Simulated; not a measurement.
# Electron bands of 1T-PtS₂ 4 layers

1T-PtS₂ 4 layers, a = 3.572 Å in the plane. The plot shows bands calculated with the PBE functional (a plane-wave cutoff of 420 eV and 18 × 18 × 1 k-points). Zero is the top of the valence band.

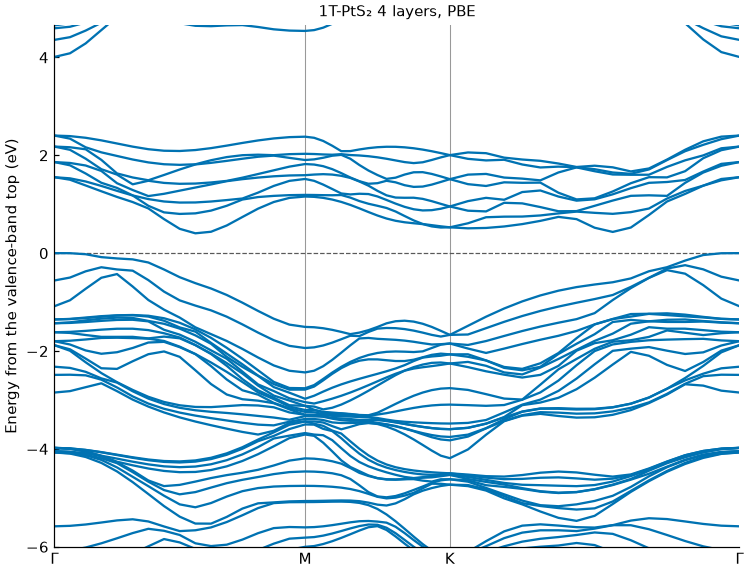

On the lines shown, the highest filled state is at Γ, the lowest empty one between M and Γ (about 44 % of the way from M). That makes an indirect gap of 0.41 eV. Vertical transitions start at 0.99 eV, between M and Γ (about 50 % of the way from M). Spin–orbit coupling is left out.

Run time: 58 s on 4 threads of Arm Neoverse V2, shared host (SCF, bands and DOS, PBE-D3(BJ), PtS2, 12 atoms, k-mesh 18×18×1, cutoff 420 eV).
